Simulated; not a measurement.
# C₂H₂Li+: an energy map over bond length C3–H4 and bond length C3–H5

How does the energy of C2H2Li, SMILES [Li][C+]=C, charge +1 change over two coordinates at once? A grid of runs gives the map.

Method: RKS PBE0-D4/def2-TZVP; program: unnamed code.

### 1 Where the work starts

5 atoms, charge 1, spin multiplicity 1.

Atoms are counted from 1 here; the program's logs count them from 0.

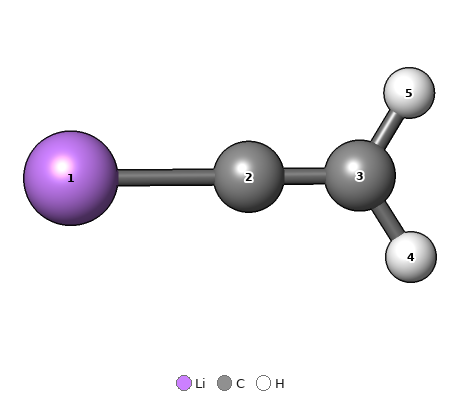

As it starts; lithium purple, carbon grey, hydrogen white; atoms are numbered from 1 in the order of the file.

As a file:

| atom | x (Å) | y (Å) | z (Å) |
| --- | --- | --- | --- |
| Li1 | -2.43093 | 0.67074 | -0.85479 |
| C2 | -0.54354 | 0.14748 | -0.19164 |
| C3 | 0.63506 | -0.17534 | 0.22357 |
| H4 | 0.91203 | -1.23300 | 0.43549 |
| H5 | 1.42739 | 0.59012 | 0.38737 |

This geometry comes from a loose relaxation at PBE in a small basis, which is not shown.

### 2 Geometry optimisation

Input file input.yaml:

```yaml
crystal:
  periodic: [false, false, false]
  atoms:
    - { symbol: Li, position_ang: [-2.430935, 0.670744, -0.85479] }
    - { symbol: C, position_ang: [-0.543541, 0.147476, -0.191643] }
    - { symbol: C, position_ang: [0.635055, -0.175344, 0.223566] }
    - { symbol: H, position_ang: [0.912029, -1.232996, 0.435489] }
    - { symbol: H, position_ang: [1.427391, 0.59012, 0.387369] }
total_charge: 1
basis:
  gaussian: { orbitals: def2-TZVP }
hamiltonian:
  xc: pbe0
  dispersion: d4
output:
  forces: true
relax:
  f_tol: 0.003
  max_steps: 120
```

Started as:

```console
$ dft run input.yaml --threads 1 --pin off --max-ram 2560MiB --backend cpu --events-out ev --progress --plain --runs-dir out
```

What it wrote, cut to the lines that bear on the results:

```text
Warning: RAYON_NUM_THREADS=1 ignored (pool sized by the plan → 1); use --threads N
[...]
Functional definition: PBE0
[...]
577 factors; their error is unknown
[...]
mean field -2299.59757807 eV, -84.5086522710 hartree, gradient 5.9e-5 eV, S^2 0.000000; 0 other end points of the search recorded, 0 dependent functions left out
[...]
reference -2299.59760244 eV, -84.5086531664 hartree; 8, 8 occupied and 80, 80 virtual orbitals, 577 factors
relax step   1: F+E_penalty+E_count = -2299.63156699 eV  Δ(F+E_penalty+E_count) = +0.000e0 eV  max|allowed force component| = 1.176e0 eV/Å  Δτ_max = 0.0000 Å  (24 SCF iters, accepted)
[...]
relax step   7: F+E_penalty+E_count = -2299.65668765 eV  Δ(F+E_penalty+E_count) = -3.957e-5 eV  max|allowed force component| = 1.527e-2 eV/Å  Δτ_max = 0.0045 Å  (32 SCF iters, accepted)
[...]
relax step   8: F+E_penalty+E_count = -2299.65672492 eV  Δ(F+E_penalty+E_count) = -3.727e-5 eV  max|allowed force component| = 7.317e-4 eV/Å  Δτ_max = 0.0019 Å  (31 SCF iters, accepted)
577 factors; their error is unknown
[...]
mean field -2299.62264757 eV, -84.5095735581 hartree, gradient 7.4e-6 eV, S^2 0.000000; 1 other end points of the search recorded, 0 dependent functions left out
[...]
reference -2299.62267169 eV, -84.5095744444 hartree; 8, 8 occupied and 80, 80 virtual orbitals, 577 factors
Total energy: -2299.65674904 eV, -84.5108267640 hartree
Atom 0 at    -2.413220     0.664401    -0.848897 Å, force    -0.000279     0.000048    -0.000079 eV/Å
Atom 1 at    -0.526160     0.144618    -0.185029 Å, force     0.000202    -0.000156     0.000048 eV/Å
Atom 2 at     0.635583    -0.175147     0.223595 Å, force    -0.000732    -0.000005    -0.000229 eV/Å
Atom 3 at     0.896160    -1.218016     0.428622 Å, force     0.000349     0.000601     0.000049 eV/Å
Atom 4 at     1.407635     0.584143     0.381701 Å, force     0.000459    -0.000488     0.000211 eV/Å
Dipole moment:    -1.195715     0.329381    -0.420659 e Å
```

Wall time 13 s (1 thread of Arm Neoverse V2, shared host); peak memory 0.13 GiB.

Relaxation path: (the energy doesn't fall at every step)

| step | energy from step 1 (eV) | largest force component (eV/Å) |
| --- | --- | --- |
| 1 | 0.0000 | 1.1761 |
| 2 | -0.0236 | 0.2165 |
| 3 | 0.0054 | 0.5803 |
| 4 | -0.0248 | 0.0985 |
| 5 | -0.0250 | 0.0958 |
| 6 | -0.0251 | 0.0564 |
| 7 | -0.0251 | 0.0153 |
| 8 | -0.0252 | 0.0007 |

Close pairs (by a distance rule), those that changed most:

| bond | before (Å) | after (Å) | change (Å) |
| --- | --- | --- | --- |
| C3–H5 | 1.114 | 1.094 | -0.019 |
| C3–H4 | 1.114 | 1.094 | -0.019 |
| C2–C3 | 1.291 | 1.272 | -0.018 |
| Li1–C2 | 2.068 | 2.067 | -0.001 |

### 3 Setting up the map

The axes are (1) bond length C3–H4: 15 values from 0.919 to 1.423 Å; (2) bond length C3–H5: 15 values from 0.963 to 1.368 Å.

Nothing else is relaxed (all other coordinates rigid). Energies count from the relaxed molecule at the same level. Points are written as (first, second).

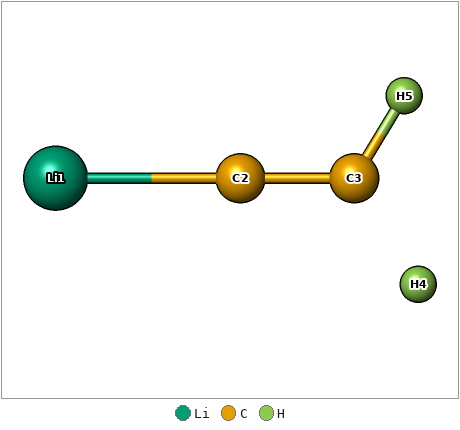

The geometry at (1.387 Å, 1.079 Å).

Of the runs on the grid, 3 are shown in the steps below; the others differ only in the two coordinates.

### 4 Grid point (1.387 Å, 1.079 Å)

Input file input.yaml:

```yaml
crystal:
  periodic: [false, false, false]
  atoms:
    - { symbol: Li, position_ang: [-2.41322, 0.664401, -0.848897] }
    - { symbol: C, position_ang: [-0.52616, 0.144618, -0.185029] }
    - { symbol: C, position_ang: [0.635583, -0.175147, 0.223595] }
    - { symbol: H, position_ang: [0.965856, -1.496948, 0.483459] }
    - { symbol: H, position_ang: [1.396812, 0.573499, 0.379485] }
total_charge: 1
basis:
  gaussian: { orbitals: def2-TZVP }
hamiltonian:
  xc: pbe0
  dispersion: d4
output:
  forces: true
```

Started as:

```console
$ dft run input.yaml --threads 1 --pin off --max-ram 2560MiB --backend cpu --events-out ev --progress --plain --runs-dir out
```

What it wrote, cut to the lines that bear on the results:

```text
Warning: RAYON_NUM_THREADS=1 ignored (pool sized by the plan → 1); use --threads N
[...]
Functional definition: PBE0
[...]
577 factors; their error is unknown
[...]
mean field -2298.75251456 eV, -84.4775967597 hartree, gradient 3.6e-5 eV, S^2 0.000000; 0 other end points of the search recorded, 0 dependent functions left out
[...]
reference -2298.75253954 eV, -84.4775976778 hartree; 8, 8 occupied and 80, 80 virtual orbitals, 577 factors
Total energy: -2298.78733591 eV, -84.4788764206 hartree
Atom 0 at    -2.413220     0.664401    -0.848897 Å, force     0.032295     0.000246     0.010309 eV/Å
Atom 1 at    -0.526160     0.144618    -0.185029 Å, force     0.009066    -0.378136     0.047006 eV/Å
Atom 2 at     0.635583    -0.175147     0.223595 Å, force     0.629984    -4.057607     0.675040 eV/Å
Atom 3 at     0.965856    -1.496948     0.483459 Å, force    -1.176776     4.295361    -0.877538 eV/Å
Atom 4 at     1.396812     0.573499     0.379485 Å, force     0.505431     0.140136     0.145183 eV/Å
Dipole moment:    -1.155482     0.251407    -0.398698 e Å
```

Wall time 1.3 s (1 thread of Arm Neoverse V2, shared host); peak memory 0.12 GiB.

Energy on the map's scale: 84 kJ/mol.

### 5 Grid point (1.207 Å, 1.339 Å)

Edit input.yaml of step 4 so:

```diff
@@ -6,4 +6,4 @@
     - { symbol: C, position_ang: [0.635583, -0.175147, 0.223595] }
-    - { symbol: H, position_ang: [0.965856, -1.496948, 0.483459] }
-    - { symbol: H, position_ang: [1.396812, 0.573499, 0.379485] }
+    - { symbol: H, position_ang: [0.922994, -1.325409, 0.449735] }
+    - { symbol: H, position_ang: [1.580241, 0.753896, 0.417048] }
 total_charge: 1
```

Started as:

```console
$ dft run input.yaml --threads 1 --pin off --max-ram 2560MiB --backend cpu --events-out ev --progress --plain --runs-dir out
```

What it wrote, cut to the lines that bear on the results:

```text
Warning: RAYON_NUM_THREADS=1 ignored (pool sized by the plan → 1); use --threads N
[...]
Functional definition: PBE0
[...]
577 factors; their error is unknown
[...]
mean field -2298.78923988 eV, -84.4789463904 hartree, gradient 4.4e-5 eV, S^2 0.000000; 0 other end points of the search recorded, 0 dependent functions left out
[...]
reference -2298.78926519 eV, -84.4789473205 hartree; 8, 8 occupied and 80, 80 virtual orbitals, 577 factors
Total energy: -2298.82340946 eV, -84.4802020991 hartree
Atom 0 at    -2.413220     0.664401    -0.848897 Å, force     0.036357    -0.014114     0.013285 eV/Å
Atom 1 at    -0.526160     0.144618    -0.185029 Å, force     0.166952     0.113636     0.040056 eV/Å
Atom 2 at     0.635583    -0.175147     0.223595 Å, force     3.426991     0.136531     1.079328 eV/Å
Atom 3 at     0.922994    -1.325409     0.449735 Å, force    -0.568584     2.730423    -0.500467 eV/Å
Atom 4 at     1.580241     0.753896     0.417048 Å, force    -3.061717    -2.966476    -0.632202 eV/Å
Dipole moment:    -1.116926     0.337394    -0.396413 e Å
```

It took 1.4 s on 1 thread of Arm Neoverse V2, shared host; peak memory 0.12 GiB.

Energy on the map's scale: 80 kJ/mol.

### 6 Point (1.099 Å, 1.108 Å)

Edit input.yaml of step 5 so:

```diff
@@ -6,4 +6,4 @@
     - { symbol: C, position_ang: [0.635583, -0.175147, 0.223595] }
-    - { symbol: H, position_ang: [0.922994, -1.325409, 0.449735] }
-    - { symbol: H, position_ang: [1.580241, 0.753896, 0.417048] }
+    - { symbol: H, position_ang: [0.897277, -1.222486, 0.429501] }
+    - { symbol: H, position_ang: [1.417271, 0.59362, 0.383674] }
 total_charge: 1
```

Started as:

```console
$ dft run input.yaml --threads 1 --pin off --max-ram 2560MiB --backend cpu --events-out ev --progress --plain --runs-dir out
```

What it wrote, cut to the lines that bear on the results:

```text
Warning: RAYON_NUM_THREADS=1 ignored (pool sized by the plan → 1); use --threads N
[...]
Functional definition: PBE0
[...]
577 factors; their error is unknown
[...]
mean field -2299.61923498 eV, -84.5094481477 hartree, gradient 5.6e-5 eV, S^2 0.000000; 0 other end points of the search recorded, 0 dependent functions left out
[...]
reference -2299.61925916 eV, -84.5094490362 hartree; 8, 8 occupied and 80, 80 virtual orbitals, 577 factors
Total energy: -2299.65332715 eV, -84.5107010119 hartree
Atom 0 at    -2.413220     0.664401    -0.848897 Å, force     0.001559    -0.000706     0.000596 eV/Å
Atom 1 at    -0.526160     0.144618    -0.185029 Å, force     0.009650     0.008745     0.002028 eV/Å
Atom 2 at     0.635583    -0.175147     0.223595 Å, force     0.330548     0.142693     0.088991 eV/Å
Atom 3 at     0.897277    -1.222486     0.429501 Å, force    -0.029101     0.153183    -0.027177 eV/Å
Atom 4 at     1.417271     0.593620     0.383674 Å, force    -0.312656    -0.303916    -0.064438 eV/Å
Dipole moment:    -1.191767     0.330003    -0.419470 e Å
```

Wall time 1.3 s (1 thread of Arm Neoverse V2, shared host); peak memory 0.12 GiB.

That is 0.33 kJ/mol from the zero.

### 7 The map

225 points were computed. Energies in kJ/mol, from the relaxed molecule at the same level:

| bond length C3–H5 (Å) ↓, bond length C3–H4 (Å) → | 0.919 | 0.955 | 0.991 | 1.027 | 1.063 | 1.099 | 1.135 | 1.171 | 1.207 | 1.243 | 1.279 | 1.315 | 1.351 | 1.387 | 1.423 |
| --- | --- | --- | --- | --- | --- | --- | --- | --- | --- | --- | --- | --- | --- | --- | --- |
| 1.368 | 145 | 116 | 96 | 83 | 77 | 75 | 78 | 84 | 93 | 104 | 116 | 130 | 145 | 161 | 177 |
| 1.339 | 133 | 104 | 84 | 71 | 65 | 63 | 66 | 72 | 80 | 91 | 104 | 118 | 133 | 148 | 164 |
| 1.310 | 121 | 92 | 72 | 59 | 53 | 51 | 54 | 60 | 69 | 79 | 92 | 106 | 121 | 136 | 153 |
| 1.281 | 110 | 81 | 61 | 48 | 42 | 40 | 43 | 49 | 58 | 68 | 81 | 95 | 110 | 125 | 141 |
| 1.252 | 100 | 71 | 51 | 38 | 32 | 30 | 33 | 39 | 47 | 58 | 71 | 84 | 99 | 115 | 131 |
| 1.223 | 91 | 62 | 42 | 29 | 23 | 21 | 24 | 30 | 38 | 49 | 61 | 75 | 90 | 106 | 122 |
| 1.194 | 84 | 54 | 34 | 22 | 15 | 13 | 16 | 22 | 30 | 41 | 53 | 67 | 82 | 98 | 114 |
| 1.165 | 77 | 48 | 28 | 15 | 9 | 7 | 10 | 15 | 24 | 35 | 47 | 61 | 76 | 91 | 107 |
| 1.137 | 73 | 44 | 24 | 11 | 4 | 3 | 5 | 11 | 20 | 30 | 43 | 56 | 71 | 87 | 103 |
| 1.108 | 71 | 42 | 21 | 9 | 2 | 0 | 3 | 9 | 17 | 28 | 40 | 54 | 68 | 84 | 100 |
| 1.079 | 71 | 42 | 21 | 9 | 2 | 0 | 3 | 9 | 17 | 28 | 40 | 54 | 68 | 84 | 100 |
| 1.050 | 74 | 45 | 25 | 12 | 5 | 3 | 6 | 12 | 20 | 31 | 43 | 57 | 71 | 87 | 103 |
| 1.021 | 81 | 51 | 31 | 18 | 12 | 10 | 12 | 18 | 27 | 37 | 49 | 63 | 78 | 93 | 109 |
| 0.992 | 91 | 62 | 42 | 29 | 22 | 21 | 23 | 29 | 37 | 48 | 60 | 74 | 88 | 104 | 120 |
| 0.963 | 107 | 78 | 57 | 45 | 38 | 36 | 38 | 44 | 53 | 63 | 75 | 89 | 104 | 119 | 135 |

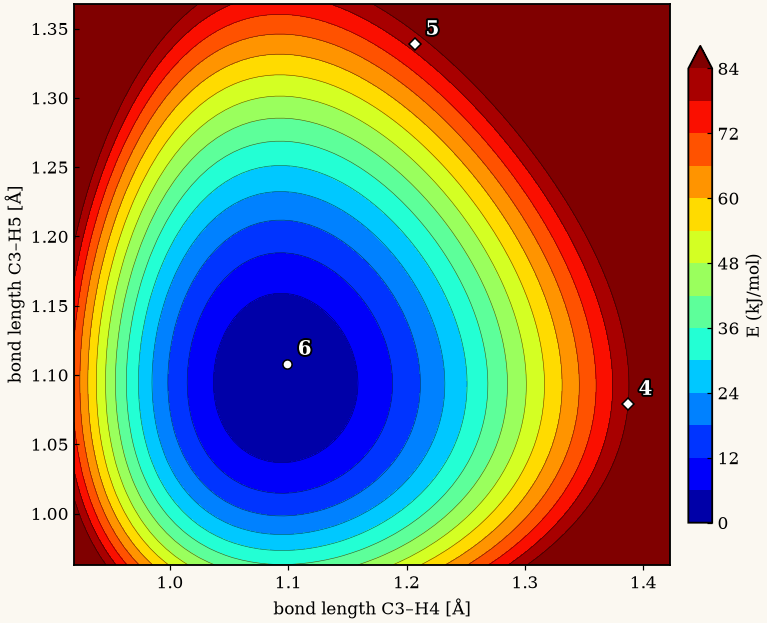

The map; numbers mark the steps of this session that print a point's run. The picture shows filled contours, one colour for all values above the top of the scale.

The largest force on an atom (eV/Å) at each point:

```tsv
bond length C3–H5 (Å) ↓, bond length C3–H4 (Å) →	0.919	0.955	0.991	1.027	1.063	1.099	1.135	1.171	1.207	1.243	1.279	1.315	1.351	1.387	1.423
1.368	11.8	9.2	7.1	5.5	4.4	4.5	4.5	4.5	4.5	4.5	4.5	4.5	4.5	4.6	4.7
1.339	11.8	9.1	7.0	5.4	4.3	4.3	4.3	4.3	4.3	4.3	4.3	4.3	4.4	4.6	4.7
1.310	11.7	9.0	6.9	5.3	4.2	4.1	4.1	4.1	4.1	4.1	4.1	4.2	4.4	4.6	4.7
1.281	11.5	8.8	6.7	5.1	4.0	3.8	3.8	3.8	3.8	3.8	3.8	4.2	4.4	4.6	4.7
1.252	11.3	8.6	6.5	4.8	3.7	3.4	3.5	3.5	3.5	3.5	3.8	4.1	4.4	4.6	4.7
1.223	11.1	8.4	6.2	4.5	3.4	3.0	3.0	3.1	3.1	3.4	3.8	4.1	4.4	4.6	4.7
1.194	10.8	8.1	5.9	4.2	3.0	2.5	2.5	2.6	2.8	3.4	3.8	4.1	4.4	4.6	4.7
1.165	10.5	7.7	5.5	3.7	2.5	1.9	2.0	2.1	2.8	3.3	3.8	4.1	4.4	4.6	4.7
1.137	10.2	7.4	5.1	3.3	1.9	1.3	1.3	2.1	2.8	3.3	3.8	4.1	4.4	4.6	4.7
1.108	9.9	7.0	4.7	2.8	1.3	0.4	1.2	2.1	2.8	3.3	3.8	4.1	4.4	4.5	4.7
1.079	9.9	7.0	4.7	2.7	1.1	0.6	1.4	2.2	2.8	3.3	3.8	4.1	4.4	4.5	4.7
1.050	9.9	7.0	4.7	2.7	1.7	1.7	2.3	3.0	3.5	4.0	4.3	4.6	4.7	4.8	4.9
1.021	9.9	7.0	4.7	3.0	3.0	3.0	3.5	4.1	4.6	5.0	5.3	5.5	5.7	5.8	5.8
0.992	9.9	7.0	4.7	4.6	4.6	4.6	5.0	5.5	6.0	6.3	6.6	6.8	7.0	7.1	7.1
0.963	9.9	7.0	6.5	6.5	6.5	6.5	6.8	7.3	7.7	8.0	8.3	8.5	8.6	8.7	8.7
```

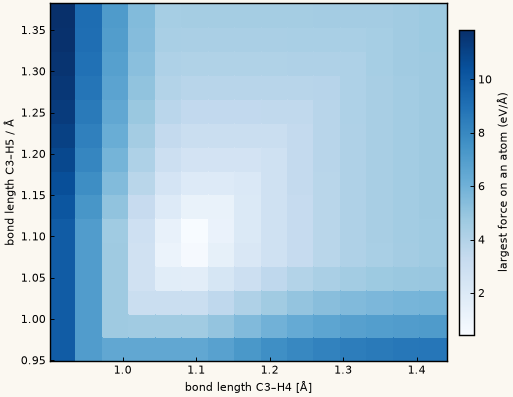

The largest force on an atom over the grid. Drawn: one coloured cell a grid point.

### 8 Outcome

```
                       quantity                                                                             value
                   lowest point                                                   (1.099 Å, 1.108 Å), 0.33 kJ/mol
         highest computed point                                   (1.423 Å, 1.368 Å), 177 kJ/mol above the lowest
largest force on an atom (eV/Å)  0.4 at (1.099 Å, 1.108 Å) to 11.8 at (0.919 Å, 1.368 Å); 0.4 at the lowest point
        time for the whole task                                                  5.1 min on 1 thread, shared host
```

The lowest computed point is at (1.099 Å, 1.108 Å), 0.33 kJ/mol from the relaxed molecule at the same level. No other kind of well shows on this grid. The highest computed point, (1.423 Å, 1.368 Å), lies 177 kJ/mol above the lowest. Round the minimum the two coordinates are nearly uncoupled.
